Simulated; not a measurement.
## Run report: CH6O2Si, molecular dynamics (part 4 of 4)

The same run, continued: CH6O2Si, SMILES C=O.[SiH3]O; RKS PBE0-D4/def2-SVP.

Geometry of the input (Å):
```
C  0.3353  0.0631  -2.3652
O  -0.4215  0.6174  -1.6210
H  1.0915  -0.6565  -1.9970
H  0.3126  0.2454  -3.4564
Si -0.1879  -0.0093  1.1594
O  0.0786  -0.4809  2.7248
H  0.0180  1.4557  1.0217
H  0.8233  -0.7729  0.3904
H  -1.5690  -0.3655  0.7434
H  -0.4809  -0.0964  3.3999
```

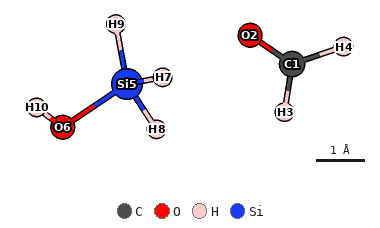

**Figure 1.** The geometry at step 69 of the log (ball-and-stick view, seen at a tilt; atoms are numbered from 1 in the order of the input).

Trajectory as extended XYZ, continued:
```
10
Properties=species:S:1:pos:R:3:forces:R:3 step=57 time_fs=14.2 energy=-13090.18188 temperature=931.2
C     0.3709    0.1133   -2.4692   -2.7481   2.4539   1.3843
O    -0.3932    0.6054   -1.5936    3.0114  -1.9208  -3.6069
H     1.0943   -0.7107   -2.2488   -0.2023   0.1683   0.0986
H     0.3722    0.5113   -3.6001   -0.0903  -0.6564   2.0499
Si   -0.2703   -0.0829    1.1881    1.2526   0.8490  -1.4321
O     0.1575   -0.3979    2.7661   -1.9824   0.8877   1.8986
H     0.2663    1.3094    0.9599   -0.4217  -0.0079  -0.0463
H     0.6211   -0.9492    0.3632   -0.0424  -0.2917   0.2016
H    -1.6335   -0.2030    0.5528   -0.0525  -0.1295   0.8632
H    -0.3545    0.1806    3.4252    1.2757  -1.3526  -1.4109
10
Properties=species:S:1:pos:R:3:forces:R:3 step=58 time_fs=14.5 energy=-13090.20504 temperature=953.9
C     0.3703    0.1157   -2.4696   -2.6044   2.3038   1.2647
O    -0.3918    0.6045   -1.5943    2.9292  -1.8494  -3.5271
H     1.0933   -0.7132   -2.2534   -0.2428   0.2238   0.1001
H     0.3750    0.5118   -3.6039   -0.1128  -0.6378   2.0971
Si   -0.2712   -0.0834    1.1860    1.3283   0.7445  -1.1049
O     0.1582   -0.3971    2.7688   -2.0103   0.9485   1.8529
H     0.2605    1.3030    0.9639   -0.3633   0.1074  -0.0939
H     0.6162   -0.9581    0.3709   -0.0196  -0.3001   0.1533
H    -1.6320   -0.2023    0.5716   -0.1985  -0.1430   0.7566
H    -0.3492    0.1838    3.4329    1.2943  -1.3976  -1.4988
10
Properties=species:S:1:pos:R:3:forces:R:3 step=59 time_fs=14.8 energy=-13090.23083 temperature=979.1
C     0.3695    0.1181   -2.4700   -2.4447   2.1353   1.1477
O    -0.3903    0.6035   -1.5950    2.8298  -1.7669  -3.4277
H     1.0921   -0.7156   -2.2579   -0.2816   0.2778   0.1027
H     0.3778    0.5119   -3.6065   -0.1359  -0.6104   2.1209
Si   -0.2720   -0.0839    1.1839    1.4095   0.6335  -0.7790
O     0.1589   -0.3962    2.7716   -2.0098   0.9791   1.7721
H     0.2545    1.2966    0.9679   -0.3027   0.2276  -0.1419
H     0.6114   -0.9672    0.3787    0.0018  -0.3073   0.1055
H    -1.6306   -0.2017    0.5909   -0.3516  -0.1570   0.6491
H    -0.3430    0.1862    3.4396    1.2853  -1.4118  -1.5496
10
Properties=species:S:1:pos:R:3:forces:R:3 step=61 time_fs=15.2 energy=-13090.28960 temperature=1036.6
C     0.3676    0.1234   -2.4706   -2.0813   1.7487   0.9181
O    -0.3870    0.6014   -1.5969    2.5786  -1.5690  -3.1682
H     1.0893   -0.7198   -2.2668   -0.3500   0.3766   0.1124
H     0.3830    0.5111   -3.6080   -0.1830  -0.5298   2.0999
Si   -0.2736   -0.0848    1.1797    1.5818   0.3949  -0.1402
O     0.1599   -0.3944    2.7774   -1.9268   0.9494   1.5035
H     0.2419    1.2843    0.9755   -0.1771   0.4775  -0.2380
H     0.6017   -0.9859    0.3946    0.0388  -0.3160   0.0137
H    -1.6286   -0.2009    0.6305   -0.6696  -0.1854   0.4370
H    -0.3284    0.1884    3.4503    1.1884  -1.3470  -1.5381
10
Properties=species:S:1:pos:R:3:forces:R:3 step=62 time_fs=15.5 energy=-13090.32151 temperature=1067.7
C     0.3665    0.1262   -2.4708   -1.8792   1.5331   0.8043
O    -0.3852    0.6003   -1.5981    2.4265  -1.4536  -3.0074
H     1.0875   -0.7216   -2.2711   -0.3780   0.4194   0.1195
H     0.3855    0.5102   -3.6068   -0.2065  -0.4770   2.0549
Si   -0.2743   -0.0853    1.1775    1.6689   0.2693   0.1678
O     0.1603   -0.3934    2.7804   -1.8452   0.8878   1.3143
H     0.2354    1.2786    0.9792   -0.1136   0.6039  -0.2853
H     0.5969   -0.9955    0.4025    0.0537  -0.3168  -0.0296
H    -1.6281   -0.2006    0.6508   -0.8283  -0.1993   0.3357
H    -0.3200    0.1883    3.4543    1.1017  -1.2668  -1.4742
10
Properties=species:S:1:pos:R:3:forces:R:3 step=63 time_fs=15.8 energy=-13090.35395 temperature=1099.4
C     0.3653    0.1291   -2.4710   -1.6647   1.3041   0.6913
O    -0.3833    0.5991   -1.5993    2.2567  -1.3274  -2.8254
H     1.0856   -0.7231   -2.2754   -0.4009   0.4566   0.1283
H     0.3879    0.5090   -3.6044   -0.2296  -0.4161   1.9866
Si   -0.2750   -0.0857    1.1754    1.7530   0.1412   0.4652
O     0.1606   -0.3925    2.7834   -1.7372   0.7940   1.0870
H     0.2288    1.2732    0.9826   -0.0508   0.7286  -0.3317
H     0.5921   -1.0054    0.4105    0.0656  -0.3147  -0.0708
H    -1.6281   -0.2005    0.6712   -0.9820  -0.2125   0.2397
H    -0.3110    0.1875    3.4574    0.9900  -1.1537  -1.3701
10
Properties=species:S:1:pos:R:3:forces:R:3 step=64 time_fs=16.0 energy=-13090.38575 temperature=1130.5
C     0.3641    0.1320   -2.4711   -1.4388   1.0629   0.5794
O    -0.3813    0.5978   -1.6007    2.0692  -1.1906  -2.6222
H     1.0834   -0.7243   -2.2795   -0.4183   0.4874   0.1387
H     0.3901    0.5076   -3.6008   -0.2521  -0.3471   1.8941
Si   -0.2756   -0.0861    1.1733    1.8311   0.0122   0.7497
O     0.1609   -0.3914    2.7865   -1.6034   0.6668   0.8207
H     0.2223    1.2683    0.9859    0.0103   0.8493  -0.3767
H     0.5873   -1.0154    0.4184    0.0746  -0.3094  -0.1094
H    -1.6288   -0.2005    0.6918   -1.1263  -0.2247   0.1505
H    -0.3013    0.1859    3.4597    0.8538  -1.0069  -1.2247
10
Properties=species:S:1:pos:R:3:forces:R:3 step=65 time_fs=16.2 energy=-13090.41558 temperature=1159.7
C     0.3627    0.1350   -2.4713   -1.2024   0.8103   0.4694
O    -0.3793    0.5965   -1.6021    1.8641  -1.0435  -2.3976
H     1.0809   -0.7253   -2.2836   -0.4296   0.5112   0.1505
H     0.3921    0.5060   -3.5961   -0.2736  -0.2700   1.7768
Si   -0.2763   -0.0865    1.1712    1.8997  -0.1158   1.0194
O     0.1611   -0.3904    2.7896   -1.4445   0.5058   0.5146
H     0.2157    1.2638    0.9889    0.0689   0.9638  -0.4200
H     0.5826   -1.0256    0.4262    0.0802  -0.3006  -0.1454
H    -1.6301   -0.2006    0.7125   -1.2571  -0.2354   0.0693
H    -0.2912    0.1837    3.4612    0.6942  -0.8257  -1.0371
10
Properties=species:S:1:pos:R:3:forces:R:3 step=66 time_fs=16.5 energy=-13090.44198 temperature=1185.5
C     0.3613    0.1380   -2.4713   -0.9565   0.5472   0.3626
O    -0.3771    0.5952   -1.6037    1.6419  -0.8866  -2.1519
H     1.0782   -0.7260   -2.2877   -0.4344   0.5275   0.1637
H     0.3941    0.5042   -3.5903   -0.2936  -0.1848   1.6336
Si   -0.2768   -0.0870    1.1691    1.9555  -0.2409   1.2727
O     0.1613   -0.3893    2.7927   -1.2621   0.3109   0.1691
H     0.2092    1.2600    0.9917    0.1239   1.0696  -0.4612
H     0.5779   -1.0360    0.4340    0.0825  -0.2880  -0.1784
H    -1.6321   -0.2008    0.7333   -1.3699  -0.2444  -0.0027
H    -0.2806    0.1811    3.4622    0.5126  -0.6105  -0.8076
10
Properties=species:S:1:pos:R:3:forces:R:3 step=67 time_fs=16.8 energy=-13090.46349 temperature=1206.7
C     0.3598    0.1411   -2.4714   -0.7023   0.2748   0.2603
O    -0.3749    0.5938   -1.6053    1.4030  -0.7203  -1.8852
H     1.0752   -0.7263   -2.2916   -0.4325   0.5358   0.1781
H     0.3958    0.5023   -3.5835   -0.3120  -0.0915   1.4638
Si   -0.2774   -0.0874    1.1670    1.9953  -0.3610   1.5085
O     0.1614   -0.3883    2.7959   -1.0585   0.0838  -0.2140
H     0.2027    1.2567    0.9942    0.1745   1.1641  -0.5000
H     0.5733   -1.0466    0.4416    0.0815  -0.2715  -0.2083
H    -1.6350   -0.2012    0.7540   -1.4606  -0.2512  -0.0651
H    -0.2697    0.1781    3.4626    0.3117  -0.3630  -0.5381
10
Properties=species:S:1:pos:R:3:forces:R:3 step=68 time_fs=17.0 energy=-13090.47876 temperature=1221.8
C     0.3584    0.1441   -2.4715   -0.4411  -0.0060   0.1638
O    -0.3727    0.5924   -1.6070    1.1482  -0.5453  -1.5983
H     1.0720   -0.7263   -2.2954   -0.4238   0.5359   0.1933
H     0.3973    0.5003   -3.5759   -0.3282   0.0098   1.2667
Si   -0.2779   -0.0879    1.1650    2.0160  -0.4739   1.7262
O     0.1615   -0.3872    2.7990   -0.8380  -0.1724  -0.6302
H     0.1963    1.2542    0.9965    0.2197   1.2451  -0.5361
H     0.5687   -1.0573    0.4491    0.0770  -0.2511  -0.2351
H    -1.6387   -0.2018    0.7747   -1.5255  -0.2556  -0.1176
H    -0.2586    0.1748    3.4627    0.0956  -0.0865  -0.2327
10
Properties=species:S:1:pos:R:3:forces:R:3 step=69 time_fs=17.2 energy=-13090.48672 temperature=1229.9
C     0.3568    0.1472   -2.4715   -0.1744  -0.2940   0.0748
O    -0.3704    0.5910   -1.6088    0.8785  -0.3625  -1.2921
H     1.0685   -0.7260   -2.2991   -0.4082   0.5276   0.2092
H     0.3987    0.4983   -3.5675   -0.3418   0.1189   1.0420
Si   -0.2783   -0.0883    1.1630    2.0155  -0.5774   1.9256
O     0.1615   -0.3861    2.8021   -0.6062  -0.4517  -1.0723
H     0.1901    1.2524    0.9984    0.2588   1.3102  -0.5692
H     0.5642   -1.0682    0.4565    0.0694  -0.2266  -0.2588
H    -1.6434   -0.2025    0.7953   -1.5618  -0.2572  -0.1606
H    -0.2475    0.1715    3.4627   -0.1298   0.2127   0.1014
10
Properties=species:S:1:pos:R:3:forces:R:3 step=70 time_fs=17.5 energy=-13090.48677 temperature=1230.4
C     0.3553    0.1503   -2.4716    0.0963  -0.5876  -0.0058
O    -0.3681    0.5896   -1.6106    0.5951  -0.1727  -0.9676
H     1.0648   -0.7254   -2.3027   -0.3857   0.5107   0.2254
H     0.3998    0.4965   -3.5585   -0.3525   0.2352   0.7900
Si   -0.2787   -0.0888    1.1611    1.9920  -0.6696   2.1072
O     0.1615   -0.3850    2.8051   -0.3709  -0.7449  -1.5289
H     0.1840    1.2514    0.9999    0.2912   1.3577  -0.5991
H     0.5597   -1.0792    0.4637    0.0588  -0.1982  -0.2794
H    -1.6489   -0.2034    0.8159   -1.5675  -0.2560  -0.1947
H    -0.2365    0.1684    3.4628   -0.3566   0.5255   0.4529
10
Properties=species:S:1:pos:R:3:forces:R:3 step=71 time_fs=17.8 energy=-13090.47893 temperature=1223.3
C     0.3538    0.1533   -2.4716    0.3691  -0.8850  -0.0771
O    -0.3658    0.5881   -1.6124    0.2995   0.0228  -0.6266
H     1.0608   -0.7245   -2.3061   -0.3564   0.4854   0.2416
H     0.4007    0.4947   -3.5490   -0.3599   0.3582   0.5118
Si   -0.2791   -0.0893    1.1592    1.9447  -0.7487   2.2718
O     0.1615   -0.3840    2.8081   -0.1418  -1.0398  -1.9844
H     0.1781    1.2512    1.0011    0.3165   1.3860  -0.6258
H     0.5553   -1.0904    0.4708    0.0453  -0.1661  -0.2969
H    -1.6555   -0.2044    0.8363   -1.5417  -0.2518  -0.2212
H    -0.2256    0.1655    3.4631   -0.5753   0.8391   0.8067
10
Properties=species:S:1:pos:R:3:forces:R:3 step=72 time_fs=18.0 energy=-13090.46389 temperature=1209.3
C     0.3523    0.1563   -2.4717    0.6423  -1.1842  -0.1392
O    -0.3634    0.5867   -1.6143   -0.0065   0.2228  -0.2709
H     1.0567   -0.7233   -2.3094   -0.3206   0.4519   0.2574
H     0.4015    0.4932   -3.5391   -0.3638   0.4868   0.2099
Si   -0.2794   -0.0898    1.1573    1.8739  -0.8132   2.4208
O     0.1615   -0.3830    2.8111    0.0701  -1.3209  -2.4198
H     0.1724    1.2519    1.0019    0.3345   1.3940  -0.6490
H     0.5509   -1.1016    0.4777    0.0294  -0.1304  -0.3116
H    -1.6629   -0.2055    0.8566   -1.4846  -0.2446  -0.2413
H    -0.2151    0.1632    3.4639   -0.7748   1.1379   1.1438
10
Properties=species:S:1:pos:R:3:forces:R:3 step=74 time_fs=18.5 energy=-13090.41807 temperature=1166.1
C     0.3494    0.1620   -2.4718    1.1815  -1.7767  -0.2419
O    -0.3587    0.5838   -1.6180   -0.6405   0.6302   0.4745
H     1.0478   -0.7201   -2.3155   -0.2306   0.3613   0.2863
H     0.4022    0.4911   -3.5193   -0.3604   0.7542  -0.4482
Si   -0.2799   -0.0908    1.1538    1.6668  -0.8946   2.6781
O     0.1616   -0.3812    2.8167    0.3973  -1.7712  -3.1416
H     0.1616    1.2557    1.0024    0.3486   1.3477  -0.6852
H     0.5421   -1.1243    0.4909   -0.0085  -0.0494  -0.3333
H    -1.6804   -0.2083    0.8968   -1.2831  -0.2218  -0.2693
H    -0.1956    0.1607    3.4677   -1.0712   1.6203   1.6806
10
Properties=species:S:1:pos:R:3:forces:R:3 step=75 time_fs=18.8 energy=-13090.39105 temperature=1140.5
C     0.3480    0.1648   -2.4719    1.4433  -2.0632  -0.2887
O    -0.3564    0.5824   -1.6199   -0.9634   0.8343   0.8583
H     1.0431   -0.7182   -2.3183   -0.1773   0.3053   0.2986
H     0.4023    0.4906   -3.5097   -0.3532   0.8886  -0.7913
Si   -0.2801   -0.0914    1.1521    1.5350  -0.9106   2.7898
O     0.1616   -0.3804    2.8193    0.4939  -1.9063  -3.3854
H     0.1565    1.2588    1.0020    0.3454   1.2939  -0.6982
H     0.5377   -1.1357    0.4972   -0.0297  -0.0049  -0.3407
H    -1.6904   -0.2099    0.9167   -1.1445  -0.2067  -0.2804
H    -0.1868    0.1608    3.4711   -1.1495   1.7695   1.8379
10
Properties=species:S:1:pos:R:3:forces:R:3 step=76 time_fs=19.0 energy=-13090.36365 temperature=1114.5
C     0.3467    0.1675   -2.4720    1.6971  -2.3375  -0.3392
O    -0.3541    0.5811   -1.6217   -1.2863   1.0361   1.2449
H     1.0383   -0.7160   -2.3209   -0.1192   0.2430   0.3090
H     0.4022    0.4907   -3.5006   -0.3427   1.0196  -1.1321
Si   -0.2803   -0.0920    1.1505    1.3882  -0.9103   2.8925
O     0.1616   -0.3797    2.8218    0.5385  -1.9642  -3.5292
H     0.1516    1.2626    1.0012    0.3359   1.2211  -0.7079
H     0.5332   -1.1471    0.5033   -0.0519   0.0417  -0.3461
H    -1.7010   -0.2116    0.9364   -0.9856  -0.1895  -0.2916
H    -0.1786    0.1620    3.4755   -1.1741   1.8401   1.8996
10
Properties=species:S:1:pos:R:3:forces:R:3 step=77 time_fs=19.2 energy=-13090.33705 temperature=1089.3
C     0.3455    0.1700   -2.4721    1.9409  -2.5950  -0.4002
O    -0.3519    0.5798   -1.6235   -1.6059   1.2336   1.6304
H     1.0334   -0.7138   -2.3234   -0.0570   0.1752   0.3171
H     0.4018    0.4915   -3.4921   -0.3295   1.1436  -1.4594
Si   -0.2804   -0.0925    1.1489    1.2300  -0.8946   2.9877
O     0.1617   -0.3790    2.8241    0.5314  -1.9393  -3.5656
H     0.1469    1.2673    1.0000    0.3209   1.1306  -0.7143
H     0.5288   -1.1585    0.5092   -0.0746   0.0900  -0.3498
H    -1.7122   -0.2134    0.9559   -0.8108  -0.1706  -0.3041
H    -0.1712    0.1643    3.4811   -1.1452   1.8265   1.8584
10
Properties=species:S:1:pos:R:3:forces:R:3 step=78 time_fs=19.5 energy=-13090.31173 temperature=1065.2
C     0.3444    0.1724   -2.4722    2.1724  -2.8304  -0.4792
O    -0.3497    0.5785   -1.6252   -1.9188   1.4247   2.0104
H     1.0286   -0.7114   -2.3256    0.0085   0.1029   0.3224
H     0.4013    0.4929   -3.4845   -0.3142   1.2565  -1.7611
Si   -0.2805   -0.0932    1.1474    1.0638  -0.8644   3.0767
O     0.1618   -0.3784    2.8263    0.4771  -1.8331  -3.4962
H     0.1424    1.2726    0.9984    0.3013   1.0246  -0.7177
H     0.5243   -1.1699    0.5148   -0.0976   0.1394  -0.3521
H    -1.7240   -0.2154    0.9753   -0.6246  -0.1504  -0.3190
H    -0.1644    0.1677    3.4878   -1.0678   1.7302   1.7157
10
Properties=species:S:1:pos:R:3:forces:R:3 step=79 time_fs=19.8 energy=-13090.28746 temperature=1042.1
C     0.3434    0.1747   -2.4724    2.3896  -3.0385  -0.5841
O    -0.3476    0.5773   -1.6269   -2.2212   1.6072   2.3805
H     1.0237   -0.7090   -2.3277    0.0766   0.0271   0.3247
H     0.4005    0.4950   -3.4780   -0.2977   1.3543  -2.0244
Si   -0.2806   -0.0938    1.1460    0.8930  -0.8212   3.1605
O     0.1619   -0.3779    2.8284    0.3841  -1.6539  -3.3312
H     0.1381    1.2785    0.9963    0.2778   0.9051  -0.7181
H     0.5197   -1.1811    0.5203   -0.1203   0.1896  -0.3531
H    -1.7360   -0.2174    0.9944   -0.4315  -0.1293  -0.3368
H    -0.1583    0.1721    3.4955   -0.9505   1.5597   1.4818
10
Properties=species:S:1:pos:R:3:forces:R:3 step=80 time_fs=20.0 energy=-13090.26357 temperature=1019.3
C     0.3425    0.1768   -2.4726    2.5904  -3.2141  -0.7218
O    -0.3456    0.5761   -1.6284   -2.5092   1.7789   2.7357
H     1.0188   -0.7065   -2.3296    0.1463  -0.0510   0.3236
H     0.3996    0.4980   -3.4727   -0.2805   1.4327  -2.2372
Si   -0.2807   -0.0944    1.1446    0.7209  -0.7667   3.2402
O     0.1620   -0.3774    2.8304    0.2633  -1.4154  -3.0877
H     0.1339    1.2849    0.9938    0.2514   0.7746  -0.7156
H     0.5151   -1.1923    0.5256   -0.1425   0.2400  -0.3530
H    -1.7484   -0.2195    1.0134   -0.2356  -0.1077  -0.3579
H    -0.1527    0.1775    3.5041   -0.8045   1.3288   1.1737
```

Summary:

| quantity | value |
| --- | --- |
| outcome | finished |
| mean temperature over the second half | 947 K |
| trajectory | 80 steps, 20 fs |
| ensemble | nvt_nose_hoover |
| temperature in the input | 1500 K |
| time step | 0.25 fs |
| potential energy (last step) | −13090.2636 eV |
| mean-field energy (last step) | −13090.1496 eV |
| dispersion energy (last step) | −0.1140 eV |
| SCF solution under orbital rotations (last step) | stable |
| largest force (length of the vector) (last step) | 4.191 eV/Å |
| dipole moment (last step) | 3.13 D |
| wall time | 65 s (CPU time 3.9 min) |
| peak memory | 0.49 GiB |

Remarks:

So short a trajectory is not equilibrated. The mean temperature stays far from the 1500 K of the thermostat over the second half: the run isn't equilibrated.

Hardware used: 4 threads of Arm Neoverse V2. The host was shared, and the program was a development build.
